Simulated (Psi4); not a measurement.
## Geometry relaxation, with input and output: SiHF (part 1 of 4)

- system: SiHF, SMILES F[SiH]
- method: B3LYP/def2-TZVP, RKS, dispersion D3(BJ) (Psi4 1.11)

The atoms were displaced at random from an optimised geometry.

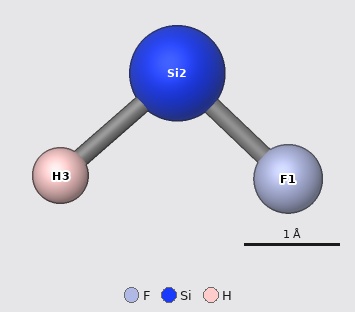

The structure as given in the input (ball-and-stick view, seen on its broad side; atoms are numbered from 1 in the order of the input). Bond lengths as drawn: F–Si 1.61 Å and H–Si 1.65 Å.

Input (job.in):
```
memory 1.6 GB

molecule {
  F
  Si 1 1.611471
  H 2 1.64596 1 95.19505
  units angstrom
}

set {
  geom_maxiter 60
}

result, w = optimize('b3lyp-d3bj2b/def2-TZVP', return_wfn=True)
```

Run on 1 thread of AMD EPYC (Zen 3), 64 GiB of memory available, shared host.

Launched with:
```bash
psi4 job.in job.out -n 1
```

Log:
```
Psi4 1.11 release

gradient() will perform analytic gradient computation.

   => Loading Basis Set <=

    Name: DEF2-TZVP
    Role: ORBITAL
    Keyword: BASIS

   => B3LYP-D3(BJ): Empirical Dispersion <=

        s6 =       1.000000
        s8 =       1.988900
        a1 =       0.398100
        a2 =       4.421100

         ---------------------------------------------------------
                                   SCF
                              RKS Reference
                        1 Threads,   1525 MiB Core
         ---------------------------------------------------------

  ==> Geometry <==

    Molecular point group: cs
    Full point group: Cs

    Geometry (in Angstrom), charge = 0, multiplicity = 1:

       Center              X                  Y                   Z               Mass
    ------------   -----------------  -----------------  -----------------  -----------------
         F           -0.034429281675     0.976557065773     0.000000000000    18.998403162730
         SI          -0.034429281675    -0.634913934227     0.000000000000    27.976926534650
         H            1.604769484973    -0.783949919879     0.000000000000     1.007825032230

  Running in cs symmetry.

  Rotational constants: A =      6.50883  B =      0.56049  C =      0.51605 [cm^-1]
  Rotational constants: A = 195129.91199  B =  16803.07937  C =  15470.84943 [MHz]
  Nuclear repulsion =   47.856963699369679

  Charge       = 0
  Multiplicity = 1
  Electrons    = 24
  Nalpha       = 12
  Nbeta        = 12

  ==> Algorithm <==

  SCF Algorithm Type is DF.
  DIIS enabled.
  MOM disabled.
  Fractional occupation disabled.
  Guess Type is SAD.
  Energy threshold   = 1.00e-08
  Density threshold  = 1.00e-08
  Integral threshold = 1.00e-12

  ==> Primary Basis <==

  Basis Set: DEF2-TZVP
    Blend: DEF2-TZVP
    Number of shells: 28
    Number of basis functions: 74
    Number of Cartesian functions: 84
    Spherical Harmonics?: true
    Max angular momentum: 3

  ==> DFT Potential <==

   => LibXC <=

    Version 7.1.2

   => Composite Functional: B3LYP-D3BJ2B <=

    B3LYP-d3bj2b Hyb-GGA Exchange-Correlation Functional

    Deriv               =              1
    GGA                 =           TRUE
    Meta                =          FALSE

    Exchange Hybrid     =           TRUE
    MP2 Hybrid          =          FALSE

   => Exchange Functionals <=

    0.0800   Slater exchange
    0.7200         Becke 88

   => Exact (HF) Exchange <=

    0.2000               HF

   => Correlation Functionals <=

    0.1900   Vosko, Wilk & Nusair (VWN5_RPA)
    0.8100   Lee, Yang & Parr

   => LibXC Density Thresholds  <==

    XC_HYB_GGA_XC_B3LYP:  1.00E-15

   => Molecular Quadrature <=

    Radial Scheme          =       TREUTLER
    Pruning Scheme         =           NONE
    Nuclear Scheme         =       TREUTLER

    Blocking Scheme        =         OCTREE
    BS radius alpha        =              1
    Pruning alpha          =              1
    Radial Points          =             75
    Spherical Points       =            302
    Total Points           =          65517
    Total Blocks           =            551
    Max Points             =            256
    Max Functions          =             73
    Weights Tolerance      =       1.00E-15

   => Loading Basis Set <=

    Name: (DEF2-TZVP AUX)
    Role: JKFIT
    Keyword: DF_BASIS_SCF

  ==> Integral Setup <==

  DFHelper Memory: AOs need 0.011 GiB; user supplied 1.001 GiB.
  SCF_SUBTYPE=INCORE selected. In-core MEM_DF algorithm will be used.
  Using in-core AOs.

  ==> MemDFJK: Density-Fitted J/K Matrices <==

    J tasked:                   Yes
    K tasked:                   Yes
    wK tasked:                   No
    Memory [MiB]:              1024
    Algorithm:                 Core
    Schwarz Cutoff:           1E-12
    Mask sparsity (%):       0.2191
    Fitting Condition:        1E-10

   => Auxiliary Basis Set <=

  Basis Set: (DEF2-TZVP AUX)
    Blend: DEF2-UNIVERSAL-JKFIT
    Number of shells: 69
    Number of basis functions: 223
    Number of Cartesian functions: 268
    Spherical Harmonics?: true
    Max angular momentum: 4

  Cached 100.0% of DFT collocation blocks in 0.117 [GiB].

  Minimum eigenvalue in the overlap matrix is 5.7496982817E-03.
  Reciprocal condition number of the overlap matrix is 1.3437014185E-03.
    Using symmetric orthogonalization.

  ==> Pre-Iterations <==

  SCF Guess: Superposition of Atomic Densities via on-the-fly atomic UHF (no occupation information).

   -------------------------
    Irrep   Nso     Nmo
   -------------------------
     A'        51      51
     A"        23      23
   -------------------------
    Total      74      74
   -------------------------

  ==> Iterations <==

                           Total Energy        Delta E     RMS |[F,P]|

   @DF-RKS iter SAD:  -389.51834609881973   -3.89518e+02   0.00000e+00
   @DF-RKS iter   1:  -389.94188754160865   -4.23541e-01   8.63623e-03 DIIS/ADIIS
   @DF-RKS iter   2:  -389.80970570169370    1.32182e-01   1.45117e-02 DIIS/ADIIS
   @DF-RKS iter   3:  -390.00608919175886   -1.96383e-01   1.76337e-03 DIIS/ADIIS
   @DF-RKS iter   4:  -390.00894991480607   -2.86072e-03   1.33372e-04 DIIS/ADIIS
   @DF-RKS iter   5:  -390.00896260081032   -1.26860e-05   3.69972e-05 DIIS
   @DF-RKS iter   6:  -390.00896441998168   -1.81917e-06   5.25440e-06 DIIS
   @DF-RKS iter   7:  -390.00896449129687   -7.13152e-08   1.29312e-06 DIIS
   @DF-RKS iter   8:  -390.00896449467933   -3.38247e-09   3.14218e-07 DIIS
   @DF-RKS iter   9:  -390.00896449478205   -1.02716e-10   5.01005e-08 DIIS
   @DF-RKS iter  10:  -390.00896449478489   -2.84217e-12   2.54021e-09 DIIS
  Energy and wave function converged.

  ==> Post-Iterations <==

   Electrons on quadrature grid:
      Ntotal   =   23.9999980937 ; deviation = -1.906e-06

    Orbital Energies [Eh]
    ---------------------

    Doubly Occupied:

       1Ap   -66.174716     2Ap   -24.686668     3Ap    -5.327411
       1App   -3.689481     4Ap    -3.684789     5Ap    -3.680013
       6Ap    -1.198175     7Ap    -0.548912     8Ap    -0.457858
       2App   -0.455172     9Ap    -0.400947    10Ap    -0.251334

    Virtual:

       3App   -0.106460    11Ap    -0.012494    12Ap     0.045976
      13Ap     0.151730    14Ap     0.180306     4App    0.181508
       5App    0.192213    15Ap     0.214993    16Ap     0.257950
       6App    0.264159    17Ap     0.303191    18Ap     0.380757
      19Ap     0.462290    20Ap     0.593444     7App    0.625891
      21Ap     0.644295     8App    0.911451    22Ap     0.914684
       9App    0.921095    23Ap     0.925294    10App    0.932845
      24Ap     0.937435    25Ap     0.953709    11App    0.968002
      26Ap     0.972499    27Ap     1.075375    12App    1.113211
      28Ap     1.183658    29Ap     1.200402    13App    1.204866
      30Ap     1.298840    31Ap     1.462985    32Ap     1.791049
      14App    1.792359    15App    2.037995    33Ap     2.067842
      34Ap     2.177983    16App    2.405710    35Ap     2.448423
      36Ap     2.533461    37Ap     2.648196    17App    3.215491
      38Ap     3.241784    39Ap     3.584041    40Ap     3.943081
      18App    5.928859    41Ap     5.982248    42Ap     6.163779
      19App    6.847618    43Ap     6.848529    20App    6.850751
      44Ap     6.854664    21App    6.886114    45Ap     6.899634
      46Ap     7.047115    22App    8.271530    47Ap     8.285222
      23App    8.516138    48Ap     8.532311    49Ap     8.639647
      50Ap    10.180144    51Ap    56.770269

    Final Occupation by Irrep:
             Ap   App
    DOCC [    10,    2 ]
    NA   [    10,    2 ]
    NB   [    10,    2 ]

  @DF-RKS Final Energy:  -390.00896449478489

   => Energetics <=

    Nuclear Repulsion Energy =             47.8569636993696790
    One-Electron Energy =                -636.3356982934833468
    Two-Electron Energy =                 224.0686875438072434
    DFT Exchange-Correlation Energy =     -25.5971275120540902
    Empirical Dispersion Energy =          -0.0017899324243635
    VV10 Nonlocal Energy =                  0.0000000000000000
    Total Energy =                       -390.0089644947848910

Computation Completed

Properties will be evaluated at   0.000000,   0.000000,   0.000000 [a0]

Properties computed using the SCF density matrix

 Multipole Moments:

 ------------------------------------------------------------------------------------
     Multipole            Electronic (a.u.)      Nuclear  (a.u.)        Total (a.u.)
 ------------------------------------------------------------------------------------

 L = 1.  Multiply by 2.5417464519 to convert [e a0] to [Debye]
 Dipole X            :         -1.6333007            1.5361508           -0.0971499
 Dipole Y            :          1.2803040           -1.6700103           -0.3897063
 Dipole Z            :          0.0000000            0.0000000            0.0000000
 Magnitude           :                                                    0.4016331

 ------------------------------------------------------------------------------------

	total time  =          5 seconds =       0.08 minutes

         ------------------------------------------------------------
                                   SCF GRAD
         ------------------------------------------------------------

  ==> Geometry <==

    Molecular point group: cs
    Full point group: Cs

    Geometry (in Angstrom), charge = 0, multiplicity = 1:

       Center              X                  Y                   Z               Mass
    ------------   -----------------  -----------------  -----------------  -----------------
         F           -0.034429281675     0.976557065773     0.000000000000    18.998403162730
         SI          -0.034429281675    -0.634913934227     0.000000000000    27.976926534650
         H            1.604769484973    -0.783949919879     0.000000000000     1.007825032230

  Nuclear repulsion =   47.856963699369679

  ==> Basis Set <==

  Basis Set: DEF2-TZVP
    Blend: DEF2-TZVP
    Number of shells: 28
    Number of basis functions: 74
    Number of Cartesian functions: 84
    Spherical Harmonics?: true
    Max angular momentum: 3

  ==> DFJKGrad: Density-Fitted SCF Gradients <==

    Gradient:                    1
    J tasked:                  Yes
    K tasked:                  Yes
    wK tasked:                  No
    Integrals threads:           1
    Memory [MiB]:             1144
    Schwarz Cutoff:          1E-12
    Fitting Condition:       1E-10

   => Auxiliary Basis Set <=

  Basis Set: (DEF2-TZVP AUX)
    Blend: DEF2-UNIVERSAL-JKFIT
    Number of shells: 69
    Number of basis functions: 223
    Number of Cartesian functions: 268
    Spherical Harmonics?: true
    Max angular momentum: 4

   => Molecular Quadrature <=

    Radial Scheme          =       TREUTLER
    Pruning Scheme         =           NONE
    Nuclear Scheme         =       TREUTLER

    Blocking Scheme        =         OCTREE
    BS radius alpha        =              1
    Pruning alpha          =              1
    Radial Points          =             75
    Spherical Points       =            302
    Total Points           =          65517
    Total Blocks           =            551
    Max Points             =            256
    Max Functions          =             73
    Weights Tolerance      =       1.00E-15

  -Total Gradient:
     Atom            X                  Y                   Z
    ------   -----------------  -----------------  -----------------
       1        0.001934913171    -0.003727205098     0.000000000000
       2       -0.024343396238     0.003872260172     0.000000000000
       3        0.022473116960    -0.000203683496     0.000000000000

	total time  =          1 seconds =       0.02 minutes

    			-----------------------------------------

    			 OPTKING 3.0: for geometry optimizations

    			        with contributions from

    			-----------------------------------------

	                            ===> Fragment 1 <==

	 Z (Atomic Numbers)          Masses                          Geom
	       9.000000            18.998403         -0.06506191  1.84542540  0.00000000
	      14.000000            27.976927         -0.06506191 -1.19981345  0.00000000
	       1.000000             1.007825          3.03257482 -1.48145064  0.00000000

	 - Coordinate -           - BOHR/RAD -       - ANG/DEG -
	 R(1,2)           =         3.045239           1.611471
	 R(2,3)           =         3.110414           1.645960
	 B(1,2,3)         =         1.661467          95.195050

	        --- Internal Coordinate Step in ANG or DEG, aJ/ANG or AJ/DEG ---
	-------------------------------------------------------------------------------
	           Coordinate      Previous         Force          Change          New
	           ----------      --------        ------          ------        ------
	               R(1,2)       1.61147        0.03059        0.00397       1.61544
	               R(2,3)       1.64596       -0.18440       -0.09694       1.54902
	             B(1,2,3)      95.19505        0.00044        2.01890      97.21395
	-------------------------------------------------------------------------------

	                                 ==> Convergence Check <==

	Measures of convergence in internal coordinates in au.

	Criteria marked as inactive (o), active & met (*), and active & unmet ( ).

	----------------------------------------------------------------------------------------------~
	   Step    Total Energy     Delta E     Max Force     RMS Force      Max Disp      RMS Disp   ~
	----------------------------------------------------------------------------------------------~
	  Convergence Criteria     1.00e-06 *    3.00e-04 *             o    1.20e-03 *             o~
	----------------------------------------------------------------------------------------------~
	     1    -390.00896449   -3.90e+02      2.24e-02      1.35e-02 o    1.83e-01      1.08e-01 o  ~
	----------------------------------------------------------------------------------------------

Next Geometry in Ang
	Fragment 1 (Ang)

	    F  -0.0369320896   0.9772057713   0.0000000000
	   Si   0.0152976726  -0.6373908932   0.0000000000
	    H   1.5575453386  -0.7821216664   0.0000000000

    Structure for next step:
    Molecular point group: cs
    Full point group: Cs

    Geometry (in Angstrom), charge = 0, multiplicity = 1:

    F
    SI            1    1.615441
    H             2    1.549024      1   97.213953

gradient() will perform analytic gradient computation.

  ==> Geometry <==

    Molecular point group: cs
    Full point group: Cs

    Geometry (in Angstrom), charge = 0, multiplicity = 1:

       Center              X                  Y                   Z               Mass
    ------------   -----------------  -----------------  -----------------  -----------------
         F           -0.032277727934     0.979910621409     0.000000000000    18.998403162730
         SI          -0.032277727934    -0.635530599144     0.000000000000    27.976926534650
         H            1.504484273662    -0.830049005989     0.000000000000     1.007825032230

  Running in cs symmetry.

  Rotational constants: A =      7.42290  B =      0.55643  C =      0.51763 [cm^-1]
  Rotational constants: A = 222532.99752  B =  16681.34206  C =  15518.08749 [MHz]
  Nuclear repulsion =   48.062895875453030

  Charge       = 0
  Multiplicity = 1
  Electrons    = 24
  Nalpha       = 12
  Nbeta        = 12

  ==> Algorithm <==

  SCF Algorithm Type is DF.
  DIIS enabled.
  MOM disabled.
  Fractional occupation disabled.
  Guess Type is READ.
  Energy threshold   = 1.00e-08
  Density threshold  = 1.00e-08
  Integral threshold = 1.00e-12

   => Molecular Quadrature <=

    Radial Scheme          =       TREUTLER
    Pruning Scheme         =           NONE
    Nuclear Scheme         =       TREUTLER

    Blocking Scheme        =         OCTREE
    BS radius alpha        =              1
    Pruning alpha          =              1
    Radial Points          =             75
    Spherical Points       =            302
    Total Points           =          65490
    Total Blocks           =            545
    Max Points             =            255
    Max Functions          =             73
    Weights Tolerance      =       1.00E-15

   => Loading Basis Set <=

    Name: DEF2-TZVP
    Role: ORBITAL
    Keyword: BASIS

  Reading orbitals from file scr/job.default.5491.180.npy, no projection.

  ==> Integral Setup <==

  DFHelper Memory: AOs need 0.011 GiB; user supplied 1.000 GiB.
  SCF_SUBTYPE=INCORE selected. In-core MEM_DF algorithm will be used.
  Using in-core AOs.

   => Auxiliary Basis Set <=

  Basis Set: (DEF2-TZVP AUX)
    Blend: DEF2-UNIVERSAL-JKFIT
    Number of shells: 69
    Number of basis functions: 223
    Number of Cartesian functions: 268
    Spherical Harmonics?: true
    Max angular momentum: 4

  Cached 100.0% of DFT collocation blocks in 0.117 [GiB].

  Minimum eigenvalue in the overlap matrix is 5.7390457595E-03.
  Reciprocal condition number of the overlap matrix is 1.3292610086E-03.
    Using symmetric orthogonalization.

  ==> Pre-Iterations <==
```

Time and hardware: the Psi4 run behind this (3 atoms in its input) took 19 s on one thread of AMD EPYC 7R43 (Zen 3). The machine was shared with other jobs, which can slow a run.
